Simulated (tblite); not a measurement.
## Run report: C5H13N2, frequency calculation

System: C5H13N2, multiplicity 2.
Method: GFN2-xTB harmonic vibrations, gas phase (tblite 0.8.0).

It belongs to a series of runs on one base structure; here: H added to N.

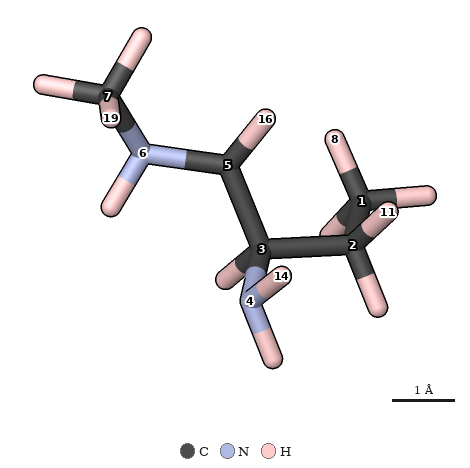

Fig. 1: The input geometry (stick view, seen at a tilt; atoms are numbered from 1 in the order of the input). Bond lengths as drawn: C–C 1.48 to 1.54 Å, C–H 1.08 to 1.10 Å, C–N 1.39 to 1.48 Å and H–N 1.01 to 1.02 Å.

## The input
```
{"job": {"kind": "ir", "xc": "GFN2-xTB", "basis": "xTB"}, "charge": 0, "multiplicity": 2}
C     -2.193121     1.351092    -0.474701
C     -1.829026    -0.124213    -0.574250
C     -0.576829    -0.458394     0.253050
N     -0.305491    -1.911015     0.326771
C      0.618346     0.237982    -0.284831
N      1.746070     0.386666     0.505908
C      3.057171     0.276336    -0.087371
H     -1.352324     1.964523    -0.789220
H     -2.440771     1.612214     0.551761
H     -3.049711     1.578128    -1.105550
H     -1.643403    -0.387758    -1.619317
H     -2.667002    -0.733006    -0.220955
H     -0.745265    -0.145056     1.293374
H     -0.132199    -2.269644    -0.607940
H     -1.116053    -2.401094     0.695332
H      0.753996     0.337022    -1.347756
H      1.661607    -0.086719     1.396805
H      3.095364     0.906127    -0.975710
H      3.309584    -0.751245    -0.381342
H      3.803907     0.628733     0.623515
```

The first line tells a small driver script what to run in tblite; the rest is the geometry in Å.

Run on 1 CPU thread, shared host.

Launched with:
```bash
OMP_NUM_THREADS=1 python <driver script> task.json out
```

## What the program printed
```
mode    cm-1     km/mol
  1      41.9      4.61
  2      64.0      1.72
  3     113.0      0.42
  4     162.3      2.10
  5     173.2      0.39
  6     218.3      3.25
  7     229.4      2.23
  8     274.1     41.75
  9     344.4      7.86
 10     402.6     10.78
 11     421.5      3.90
 12     457.2      3.88
 13     517.0      5.48
 14     680.0    110.84
 15     816.2      7.75
 16     887.3     64.27
 17     962.4     68.96
 18     977.2     71.37
 19    1011.2     32.86
 20    1041.6      3.40
 21    1054.2     12.46
 22    1082.9     10.12
 23    1096.1      6.58
 24    1109.3      4.97
 25    1147.6     20.98
 26    1188.4      0.57
 27    1236.1      4.84
 28    1264.3      0.77
 29    1281.5     10.49
 30    1298.5     11.08
 31    1340.0     12.90
 32    1347.7     12.40
 33    1408.1      7.93
 34    1408.7      1.04
 35    1457.1     25.82
 36    1479.1      6.49
 37    1491.4      8.50
 38    1494.8      1.23
 39    1496.3      2.09
 40    1505.5      2.34
 41    1561.9     24.73
 42    2876.6     47.53
 43    2879.3     80.13
 44    2944.9     64.41
 45    2963.5     48.80
 46    3009.2     38.14
 47    3014.1     24.67
 48    3028.9     54.77
 49    3033.6     44.30
 50    3041.0     24.96
 51    3104.3     49.73
 52    3353.0     26.40
 53    3388.6      2.75
 54    3391.0     17.04
```

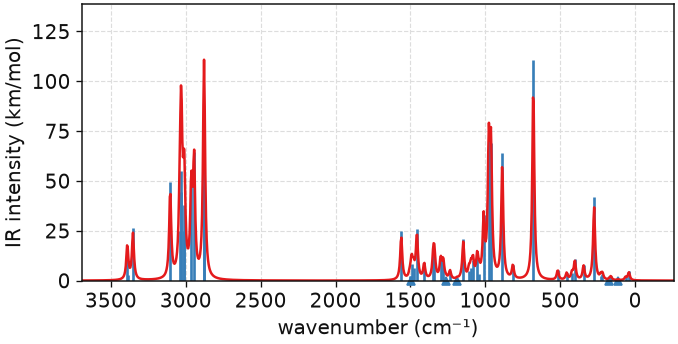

Fig. 2: Harmonic infrared spectrum, unscaled: sticks (degenerate modes added up, dark ones marked on the axis) with a Lorentzian envelope of 16 cm⁻¹ full width, scaled to the tallest stick. 54 modes from 42 to 3391 cm⁻¹, none imaginary. The strongest line is at 680 cm⁻¹ (111 km/mol).

## Results in brief

- outcome: converged
- total energy: −628.4505 eV
- zero-point energy: 110.8950 kcal/mol
- peak memory: 0.18 GiB

Timing: the GFN2-xTB harmonic vibrations run behind this (20 atoms in its input) took 0.5 s (wall time) on one thread of Arm Neoverse V2. The machine was shared, so the time is rough.
